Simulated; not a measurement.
# Bands of 2H-WS₂ bilayer, 2H (AA') along high-symmetry lines

2H-WS₂ bilayer, 2H (AA'), with a = 3.157 Å in the plane. These bands were taken from a PBE calculation by the program (a plane-wave cutoff of 420 eV and 18 × 18 × 1 k-points). Zero is the top of the valence band.

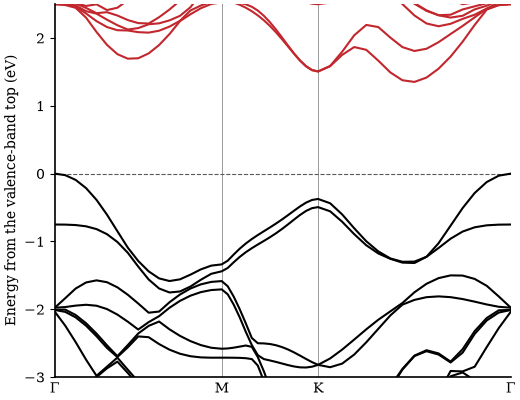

**Where on the path is the highest filled state?** At Γ.

**Where does the lowest empty state lie?** Between K and Γ (about 50 % of the way from K).

**Is the gap on this path direct, and how large is it?** Indirect, 1.35 eV; the smallest vertical gap is 1.88 eV.

Gaps from PBE tend to fall short of measured ones, often by a third or more. Spin–orbit coupling is left out.

The run (SCF, bands and DOS, PBE-D3(BJ), WS2, 6 atoms, k-mesh 18×18×1, cutoff 420 eV) took 52 s on 2 threads of Arm Neoverse N1, shared host.
